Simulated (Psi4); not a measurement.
# Run report: GeH₃Cl, single-point calculation

GeH₃Cl, SMILES [Cl][GeH3], computed with SCS-MP2/def2-SV(P), RHF, sfX2C (Psi4 1.11).

The run did not end well. The geometry comes from this level: PBE0-D4/def2-TZVP.

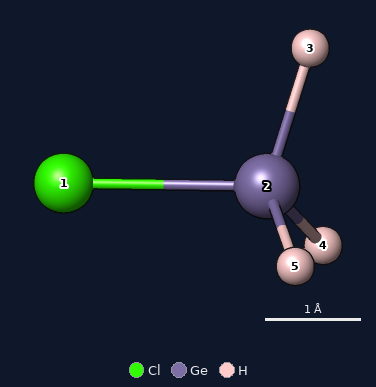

Figure 1. The structure as given in the input (ball-and-stick view, seen on its broad side; atoms are numbered from 1 in the order of the input). Sticks mark near contacts. Bond lengths as drawn: Cl–Ge 2.16 Å and Ge–H 1.53 Å.

Input (calc.py):
```python
import psi4

psi4.set_memory('1600 MB')
psi4.set_num_threads(1)
psi4.set_output_file('clgeh3.out', False)

geom = psi4.geometry("""
Cl
Ge 1 2.155134
H 2 1.531843 1 107.11447
H 2 1.531812 3 111.72742 1 117.00925
H 2 1.53187 4 111.72076 3 -125.98986
symmetry c1
no_reorient
no_com
""")

psi4.set_options({
    'reference': 'rhf',
    'freeze_core': True,
    'mp2_type': 'conv',
    'diis_max_vecs': 15,
    'basis_guess': '3-21G',
    'relativistic': 'x2c',
})

e = psi4.energy('scs-mp2/def2-SV(P)')
print(f'scs-mp2/def2-SV(P) energy: {e:.10f} Eh')
```

Run as:
```bash
python calc.py
```

The program's output:
```
Psi4 1.11 release

Relativistic analytic gradients are not implemented yet, re-routing to finite differences.

  //>>>>>>>>>>>>>>>>>>>>>>>>>>>>>>>>>>>//
  //       Guess SCF, 3-21G Basis      //
  //<<<<<<<<<<<<<<<<<<<<<<<<<<<<<<<<<<<//

   => Loading Basis Set <=

    Name: 3-21G
    Role: ORBITAL
    Keyword: BASIS

         ---------------------------------------------------------
                           SCF Castup computation
         ---------------------------------------------------------
                                   SCF
                              RHF Reference
                        1 Threads,   1525 MiB Core
         ---------------------------------------------------------

  ==> Geometry <==

    Molecular point group: c1
    Full point group: C1

    Geometry (in Angstrom), charge = 0, multiplicity = 1:

       Center              X                  Y                   Z               Mass
    ------------   -----------------  -----------------  -----------------  -----------------
         CL          -0.000001401406    -0.000001291218    -1.493910828702    34.968852682000
         GE          -0.000001401406    -0.000001291218     0.661223171298    73.921177761000
         H           -0.000001401406    -1.464012329597     1.112016534328     1.007825032230
         H           -1.267786191963     0.732124610033     1.111957453214     1.007825032230
         H            1.267939007682     0.732027228629     1.111874990371     1.007825032230

  Running in c1 symmetry.

  Rotational constants: A =      2.60130  B =      0.14366  C =      0.14366 [cm^-1]
  Rotational constants: A =  77984.93479  B =   4306.94886  C =   4306.93954 [MHz]
  Nuclear repulsion =  176.393821016206658

  Charge       = 0
  Multiplicity = 1
  Electrons    = 52
  Nalpha       = 26
  Nbeta        = 26

  ==> Algorithm <==

  SCF Algorithm Type is PK.
  DIIS enabled.
  MOM disabled.
  Fractional occupation disabled.
  Guess Type is SAD.
  Energy threshold   = 1.00e-08
  Density threshold  = 1.00e-08
  Integral threshold = 1.00e-12

  ==> Primary Basis <==

  Basis Set: 3-21G
    Blend: 3-21G
    Number of shells: 23
    Number of basis functions: 42
    Number of Cartesian functions: 42
    Spherical Harmonics?: false
    Max angular momentum: 2

   => Loading Basis Set <=

    Name: (3-21G AUX)
    Role: DECON
    Keyword: BASIS_RELATIVISTIC

  ==> Integral Setup <==

  Using in-core PK algorithm.
   Calculation information:
      Number of atoms:                   5
      Number of AO shells:              23
      Number of primitives:             48
      Number of atomic orbitals:        42
      Number of basis functions:        42

      Integral cutoff                 1.00e-12
      Number of threads:                 1

  Performing in-core PK
  Using 816312 doubles for integral storage.
  We computed 33861 shell quartets total.
  Whereas there are 38226 unique shell quartets.

  ==> DiskJK: Disk-Based J/K Matrices <==

    J tasked:                  Yes
    K tasked:                  Yes
    wK tasked:                  No
    Memory [MiB]:             1144
    Schwarz Cutoff:          1E-12

 OEINTS: Using relativistic (X2C) overlap, kinetic, and potential integrals.
         ------------------------------------------------------------
         Spin-Free X2C Integrals at the One-Electron Level (SFX2C-1e)
         ------------------------------------------------------------

  ==> X2C Options <==

    Computational Basis: 3-21G
    X2C Basis: (3-21G AUX)
    The X2C Hamiltonian will be computed in the X2C Basis

    Comparing only 42 out of 93 elements of H_Dirac

    The 1-norm of |H_X2C - H_Dirac| is: 37834.423721061314

    WARNING: The X2C and Dirac Hamiltonians have substatially different eigenvalues!
             This is probably caused by the recontraction of the basis set.

  Minimum eigenvalue in the overlap matrix is 1.2982613249E-02.
  Reciprocal condition number of the overlap matrix is 3.3038431803E-03.
    Using symmetric orthogonalization.

  ==> Pre-Iterations <==

  SCF Guess: Superposition of Atomic Densities via on-the-fly atomic UHF (no occupation information).

   -------------------------
    Irrep   Nso     Nmo
   -------------------------
     A         42      42
   -------------------------
    Total      42      42
   -------------------------

  ==> Iterations <==

                        Total Energy        Delta E     RMS |[F,P]|

   @RHF iter SAD: -76534.30843933961296   -7.65343e+04   0.00000e+00
   @RHF iter   1: -76537.34722459981276   -3.03879e+00   2.19992e-02 DIIS/ADIIS
   @RHF iter   2: -76537.73482855329348   -3.87604e-01   2.77739e-03 DIIS/ADIIS
   @RHF iter   3: -76537.74370610542246   -8.87755e-03   4.87758e-04 DIIS/ADIIS
   @RHF iter   4: -76537.74411696509924   -4.10860e-04   1.52222e-04 DIIS/ADIIS
   @RHF iter   5: -76537.74416387063684   -4.69055e-05   3.23432e-05 DIIS
   @RHF iter   6: -76537.74416765518254   -3.78455e-06   6.08276e-06 DIIS
   @RHF iter   7: -76537.74416777721490   -1.22032e-07   8.31066e-07 DIIS
   @RHF iter   8: -76537.74416777913575   -1.92085e-09   7.62298e-08 DIIS
   @RHF iter   9: -76537.74416777932493   -1.89175e-10   2.61160e-08 DIIS
[... 81 lines of further cycles ...]
   @RHF iter  91: -76537.74416777931037   -2.91038e-11   2.37939e-08 DIIS
   @RHF iter  92: -76537.74416777922306    8.73115e-11   2.37709e-08 DIIS
   @RHF iter  93: -76537.74416777919396    2.91038e-11   2.37798e-08 DIIS
   @RHF iter  94: -76537.74416777920851   -1.45519e-11   2.37322e-08 DIIS
   @RHF iter  95: -76537.74416777913575    7.27596e-11   2.37516e-08 DIIS
   @RHF iter  96: -76537.74416777903389    1.01863e-10   2.38092e-08 DIIS
   @RHF iter  97: -76537.74416777897568    5.82077e-11   2.38020e-08 DIIS
   @RHF iter  98: -76537.74416777922306   -2.47383e-10   2.37418e-08 DIIS
   @RHF iter  99: -76537.74416777933948   -1.16415e-10   2.37392e-08 DIIS
   @RHF iter 100: -76537.74416777912120    2.18279e-10   2.37226e-08 DIIS

PsiException: Could not converge SCF iterations in 100 iterations.

  Failed to converge.
```

Standard output:
```
Traceback (most recent call last):
  [frames left out]
psi4.driver.p4util.exceptions.SCFConvergenceError: Could not converge SCF iterations in 100 iterations.
```

What the run reported:

- outcome: not converged
- hardware: 1 thread of Intel Xeon (Sapphire Rapids), 64 GiB of memory available, shared host
- wall time: 2.3 s
- peak memory: 0.2 GiB

Settings chosen away from the usual ones: diis_max_vecs set to 15; basis_guess set to 3-21G. The run did not converge: “psi4.driver.p4util.exceptions.SCFConvergenceError: Could not converge SCF iterations in 100 iterations.” Its last values are not results.
